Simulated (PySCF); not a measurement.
```xyz
19

C    -2.5856   -1.2878    0.0821
C    -1.5771   -0.2217   -0.2401
C    -2.1159    1.0849   -0.6064
N    -1.5126    2.1479   -0.9233
C    -0.2607   -0.4968   -0.1815
O     0.7037    0.3821   -0.4788
B     2.0591    0.2209   -0.2232
N     2.8967    1.1747   -0.8272
N     2.5789   -0.8068    0.5901
H    -3.2372   -1.4626   -0.7737
H    -3.2115   -0.9743    0.9173
H    -2.0999   -2.2246    0.3446
H    -3.2038    1.1444   -0.6040
H    -0.4975    2.0611   -0.9174
H     0.0617   -1.4990    0.0992
H     2.5317    1.9044   -1.4095
H     3.8902    1.2097   -0.7045
H     3.5564   -0.8881    0.7942
H     2.0136   -1.4593    1.1001
```

Geometry: GFN2-xTB.

The calculation used PySCF 2.14.0, PBE0/pcSseg-1, SCF density, gas phase, non-relativistic.

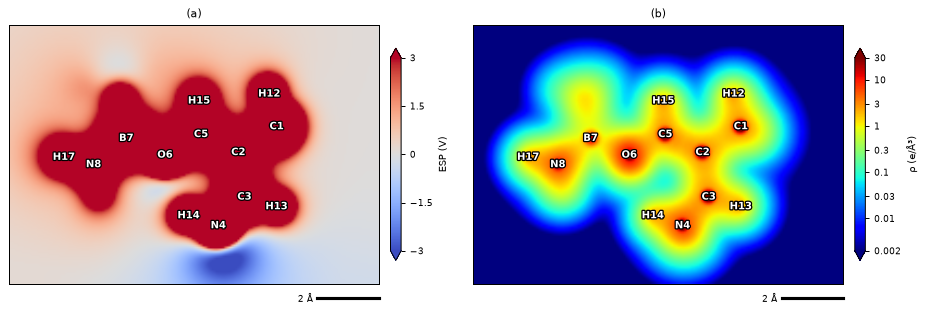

C$_{4}$H$_{10}$BN$_{3}$O (SMILES [H]/N=C\C(C)=C/OB(N)N). (a) electrostatic potential; (b) electron density on the plane of atoms C1, C2 and C5.

Question: What does the map show?

Answer: Atoms in the plane: C, N, O, B and H. C–N (1.26 Å): ρ is about 2.8 e/Å³ halfway. C–O (1.34 Å): ρ at the midpoint is about 2.4 e/Å³. C–C (1.35 Å): ρ at the midpoint is about 2.2 e/Å³. B–O (1.39 Å): ρ is about 1.9 e/Å³ halfway. B–N (1.41 Å): ρ is about 1.9 e/Å³ halfway. Outside the dense part of the molecule the potential is most negative (−3.5 V) near N4.

Timing: the PBE0/pcSseg-1 NMR shielding run behind this (19 atoms in its input) needed 37 s (wall time) on one thread of Arm Neoverse V2, with a peak memory of 0.9 GiB. The host was shared, so the time is rough.
